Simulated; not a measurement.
## Geometry relaxation of CF$_{3}$O$_{3}$S

CF$_{3}$O$_{3}$S, multiplicity 2, computed with B3LYP/def2-SVP, UKS.

The geometry comes from this level: PBE0-D4/def2-TZVPD. Figures and captions count atoms from 1; the log counts them from 0 in places.

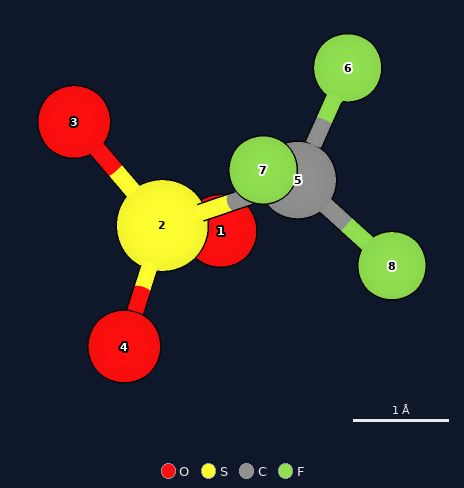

The input geometry (ball-and-stick view, seen at a tilt; atoms are numbered from 1 in the order of the input).

### Input
```yaml
crystal:
  periodic: [false, false, false]
  atoms:
    - symbol: O
      position_ang: [-0.452120, -1.793850, 0.534600]
    - symbol: S
      position_ang: [0.514500, -0.855220, 0.007850]
    - symbol: O
      position_ang: [1.622110, -0.542800, 0.884460]
    - symbol: O
      position_ang: [0.853150, -1.026290, -1.388190]
    - symbol: C
      position_ang: [-0.440870, 0.732840, -0.006730]
    - symbol: F
      position_ang: [-0.854330, 1.079580, 1.221330]
    - symbol: F
      position_ang: [0.292430, 1.753940, -0.474640]
    - symbol: F
      position_ang: [-1.534870, 0.651830, -0.778680]
basis:
  gaussian: {orbitals: def2-SVP}
magnetization: {spin_polarized: true, initial_magnetization: 1}
hamiltonian: {xc: {name: B3LYP}}
relax: {}
```

Run on 8 threads of Arm Neoverse V2, 24 GiB of memory available, shared host.

Launch command:
```bash
dft run molecule.yaml --threads 8 --pin off --max-ram 17400MiB --events-out events.jsonl --progress --plain --runs-dir runs
```

### The program's output
```
The last accepted step is kept in runs//last_step.txt (removed where the run ends without a failure and the disk answers)
Functional definition: B3LYP
  name "B3LYP"
  parameter a0 = 0.2
  parameter ax = 0.72
  parameter ac = 0.81
  exchange = (1 - a0 - ax)*slater_x + ax*b88_x + a0*exact_x
  correlation = (1 - ac)*vwn_rpa_c + ac*lyp_c
1172 factors; integrals over basis functions are off by at most 2.9e-4 eV
mean field evaluation 1: about -26128.3748 eV, gradient 6.5e1 eV
mean field evaluation 2: about -26068.1197 eV, gradient 1.5e2 eV
mean field evaluation 4: about -26142.3834 eV, gradient 1.8e1 eV
mean field evaluation 8: about -26143.8479 eV, gradient 8.9e-1 eV
mean field evaluation 16: about -26143.9132 eV, gradient 5.0e-3 eV
mean field evaluation 32: about -26143.8995 eV, gradient 1.5e0 eV
mean field -26143.91320573 eV, -960.7710893297 hartree, gradient 2.1e-5 eV, S^2 0.761398; 4 other end points of the search recorded, 0 dependent functions left out
the calculation of the forces begins
reference -26143.91334544 eV, -960.7710944640 hartree; 37, 36 occupied and 79, 80 virtual orbitals, 1172 factors
relax step   1: F+E_penalty+E_count = -26143.91320573 eV  Δ(F+E_penalty+E_count) = +0.000e0 eV  max|allowed force component| = 2.952e0 eV/Å  Δτ_max = 0.0000 Å  (79 SCF iters, accepted)
these checks for a lower state are left out or cut short: starts, cluster_reference, orbital_swaps, neighbouring_geometries, increment
1172 factors; integrals over basis functions are off by at most 2.6e-4 eV
mean field -26144.12951792 eV, -960.7790386561 hartree, gradient 2.6e-5 eV, S^2 0.762039; 0 other end points of the search recorded, 0 dependent functions left out
the calculation of the forces begins
reference -26144.12965815 eV, -960.7790438094 hartree; 37, 36 occupied and 79, 80 virtual orbitals, 1172 factors
relax step   2: F+E_penalty+E_count = -26144.12951792 eV  Δ(F+E_penalty+E_count) = -2.163e-1 eV  max|allowed force component| = 1.413e0 eV/Å  Δτ_max = 0.0392 Å  (36 SCF iters, accepted)
these checks for a lower state are left out or cut short: starts, cluster_reference, orbital_swaps, neighbouring_geometries, increment
1172 factors; integrals over basis functions are off by at most 2.8e-4 eV
mean field -26144.19256227 eV, -960.7813554931 hartree, gradient 2.5e-5 eV, S^2 0.762908; 0 other end points of the search recorded, 0 dependent functions left out
the calculation of the forces begins
reference -26144.19270332 eV, -960.7813606766 hartree; 37, 36 occupied and 79, 80 virtual orbitals, 1172 factors
relax step   3: F+E_penalty+E_count = -26144.19256227 eV  Δ(F+E_penalty+E_count) = -6.304e-2 eV  max|allowed force component| = 1.883e-1 eV/Å  Δτ_max = 0.0295 Å  (37 SCF iters, accepted)
these checks for a lower state are left out or cut short: starts, cluster_reference, orbital_swaps, neighbouring_geometries, increment
1172 factors; integrals over basis functions are off by at most 2.8e-4 eV
mean field -26144.19332258 eV, -960.7813834342 hartree, gradient 1.2e-5 eV, S^2 0.762876; 0 other end points of the search recorded, 0 dependent functions left out
the calculation of the forces begins
reference -26144.19346360 eV, -960.7813886164 hartree; 37, 36 occupied and 79, 80 virtual orbitals, 1172 factors
relax step   4: F+E_penalty+E_count = -26144.19332258 eV  Δ(F+E_penalty+E_count) = -7.603e-4 eV  max|allowed force component| = 3.772e-2 eV/Å  Δτ_max = 0.0036 Å  (32 SCF iters, accepted)
these checks for a lower state are left out or cut short: starts, cluster_reference, orbital_swaps, neighbouring_geometries, increment
1172 factors; integrals over basis functions are off by at most 2.8e-4 eV
mean field -26144.19340665 eV, -960.7813865236 hartree, gradient 1.7e-5 eV, S^2 0.762883; 0 other end points of the search recorded, 0 dependent functions left out
the calculation of the forces begins
reference -26144.19354773 eV, -960.7813917080 hartree; 37, 36 occupied and 79, 80 virtual orbitals, 1172 factors
relax step   5: F+E_penalty+E_count = -26144.19340665 eV  Δ(F+E_penalty+E_count) = -8.407e-5 eV  max|allowed force component| = 4.073e-3 eV/Å  Δτ_max = 0.0019 Å  (30 SCF iters, accepted)
1172 factors; integrals over basis functions are off by at most 2.8e-4 eV
mean field evaluation 64: about -26144.1331 eV, gradient 1.2e-1 eV
mean field evaluation 96: about -26144.1466 eV, gradient 2.9e0 eV
```

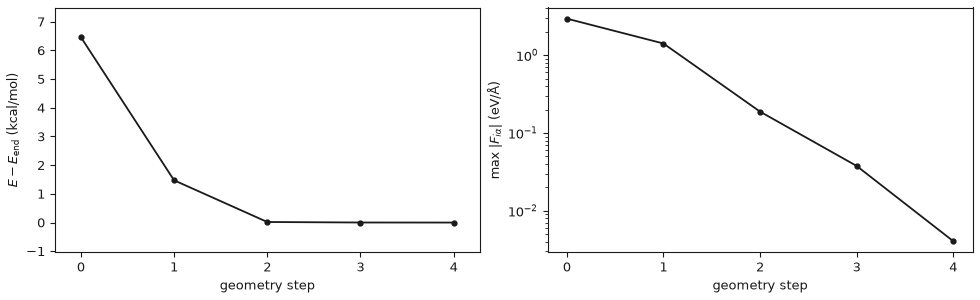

Progress of the relaxation, step by step (the first geometry is step 0 here and step 1 in the log).

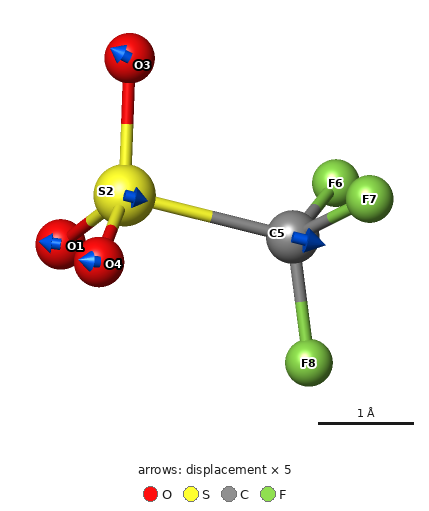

The starting structure with the displacements as blue arrows, magnified 5 times (ball-and-stick view, seen at a tilt). The two geometries are laid on each other by the best rigid fit. The energy falls by 6.46 kcal/mol in 4 geometry steps. Largest force component: 3 eV/Å at the start, 0.0041 eV/Å at the end. C5 moves most after the best rigid fit: 0.073 Å. Largest moves by element: C 0.073 Å, S 0.052 Å, O 0.048 Å, F 0.009 Å. Among the contacts that change: O1–S2 1.447 → 1.482 Å, S2–C5 1.853 → 1.875 Å, C5–F6 1.341 → 1.324 Å. Among the angles that change: O1–S2–C5 102.4° → 106.0°, F6–C5–F7 106.9° → 109.9°, S2–C5–F6 111.9° → 109.0°. (Atoms are counted from 1 in the order of the input.)

```
mean field -26144.19340665 eV, -960.7813865236 hartree, gradient 1.7e-5 eV, S^2 0.762883; 5 other end points of the search recorded, 0 dependent functions left out
the calculation of the forces begins
reference -26144.19354773 eV, -960.7813917080 hartree; 37, 36 occupied and 79, 80 virtual orbitals, 1172 factors
Total energy: -26144.19354773 eV, -960.7813917080 hartree
Atom 0 at    -0.436977    -1.838878     0.539294 Å, force     0.000156     0.000349    -0.000033 eV/Å
Atom 1 at     0.487689    -0.810654     0.007449 Å, force    -0.001256     0.002077     0.000005 eV/Å
Atom 2 at     1.653617    -0.577953     0.891515 Å, force    -0.000258     0.000097    -0.000272 eV/Å
Atom 3 at     0.878266    -1.065394    -1.398846 Å, force    -0.000227     0.000112     0.000276 eV/Å
Atom 4 at    -0.478637     0.795614    -0.007301 Å, force    -0.002154     0.003582    -0.000034 eV/Å
Atom 5 at    -0.857856     1.082983     1.228373 Å, force     0.001669    -0.001856    -0.004073 eV/Å
Atom 6 at     0.295859     1.761377    -0.477125 Å, force    -0.002002    -0.004011     0.001656 eV/Å
Atom 7 at    -1.541960     0.652937    -0.783359 Å, force     0.004073    -0.000349     0.002476 eV/Å
Dipole moment:    -0.134733     0.223959    -0.002050 e Å
```

### Trajectory as extended XYZ (Å, eV, eV/Å), 5 frames, from step=1 to step=5
```
8
Properties=species:S:1:pos:R:3:forces:R:3 step=1 energy=-26143.91321
O    -0.4521   -1.7938    0.5346   -0.8705  -1.9323   0.7057
S     0.5145   -0.8552    0.0078   -1.7757   2.9520  -0.0274
O     1.6221   -0.5428    0.8845    1.8834  -0.2714   1.1698
O     0.8531   -1.0263   -1.3882    0.8621  -0.9133  -1.8466
C    -0.4409    0.7328   -0.0067   -1.1564   1.9225  -0.0178
F    -0.8543    1.0796    1.2213    0.3714  -0.5757  -0.1468
F     0.2924    1.7539   -0.4746    0.2300  -0.6590   0.0629
F    -1.5349    0.6518   -0.7787    0.4558  -0.5227   0.1002
8
Properties=species:S:1:pos:R:3:forces:R:3 step=2 energy=-26144.12952
O    -0.4456   -1.8116    0.5362   -0.4530  -0.9755   0.3609
S     0.4971   -0.8262    0.0076   -0.8502   1.4133  -0.0131
O     1.6343   -0.5572    0.8869    0.9557  -0.1258   0.5982
O     0.8632   -1.0420   -1.3919    0.4331  -0.4542  -0.9446
C    -0.4611    0.7665   -0.0070   -0.4809   0.7994  -0.0074
F    -0.8527    1.0739    1.2319    0.1713  -0.1981  -0.3123
F     0.3039    1.7541   -0.4785   -0.1210  -0.3701   0.1205
F    -1.5390    0.6426   -0.7852    0.3451  -0.0890   0.1978
8
Properties=species:S:1:pos:R:3:forces:R:3 step=3 energy=-26144.19256
O    -0.4366   -1.8382    0.5389   -0.0148   0.0172   0.0015
S     0.4863   -0.8084    0.0074    0.0853  -0.1419   0.0013
O     1.6528   -0.5779    0.8911   -0.0087   0.0209   0.0023
O     0.8780   -1.0650   -1.3981   -0.0111   0.0194  -0.0044
C    -0.4763    0.7917   -0.0073   -0.1132   0.1883  -0.0017
F    -0.8576    1.0833    1.2266    0.0147  -0.0379   0.0478
F     0.2943    1.7607   -0.4765    0.0591  -0.0118  -0.0174
F    -1.5409    0.6538   -0.7822   -0.0113  -0.0542  -0.0294
8
Properties=species:S:1:pos:R:3:forces:R:3 step=4 energy=-26144.19332
O    -0.4376   -1.8374    0.5391   -0.0084  -0.0059   0.0042
S     0.4867   -0.8090    0.0074    0.0227  -0.0377   0.0004
O     1.6526   -0.5768    0.8914    0.0079   0.0039   0.0068
O     0.8775   -1.0641   -1.3986    0.0017   0.0000  -0.0110
C    -0.4782    0.7948   -0.0073   -0.0045   0.0075  -0.0001
F    -0.8569    1.0814    1.2287   -0.0058   0.0110  -0.0058
F     0.2970    1.7599   -0.4773   -0.0110   0.0080   0.0021
F    -1.5412    0.6512   -0.7835   -0.0025   0.0131   0.0033
8
Properties=species:S:1:pos:R:3:forces:R:3 step=5 energy=-26144.19341
O    -0.4370   -1.8389    0.5393    0.0002   0.0003   0.0000
S     0.4877   -0.8107    0.0074   -0.0013   0.0021   0.0000
O     1.6536   -0.5780    0.8915   -0.0003   0.0001  -0.0003
O     0.8783   -1.0654   -1.3988   -0.0002   0.0001   0.0003
C    -0.4786    0.7956   -0.0073   -0.0022   0.0036   0.0000
F    -0.8579    1.0830    1.2284    0.0017  -0.0019  -0.0041
F     0.2959    1.7614   -0.4771   -0.0020  -0.0040   0.0017
F    -1.5420    0.6529   -0.7834    0.0041  -0.0003   0.0025
```

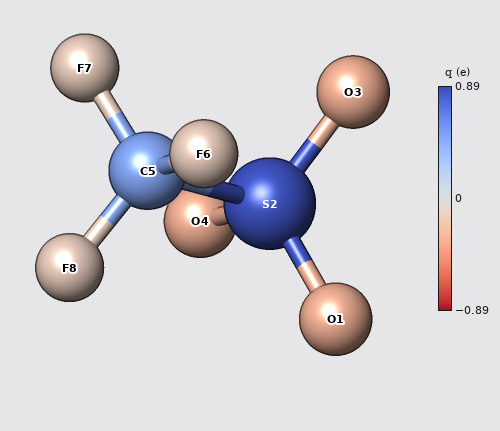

Mulliken charges, as the colour of each atom (ball-and-stick view, seen at a tilt; atoms are numbered from 1 in the order of the input; Mulliken charges depend strongly on the basis). By element: O −0.31, S +0.85, C +0.47 and F −0.13 e.

### Summary

| quantity | value |
| --- | --- |
| outcome | converged |
| total energy | −960.781392 hartree |
| basis functions | 116 |
| largest force | 0.005 eV/Å |
| ⟨S²⟩ | 0.763 |
| SCF solution under orbital rotations | stable |
| dipole moment | 1.26 D |
| wall time | 11 s (CPU time 76 s) |
| peak memory | 0.43 GiB |
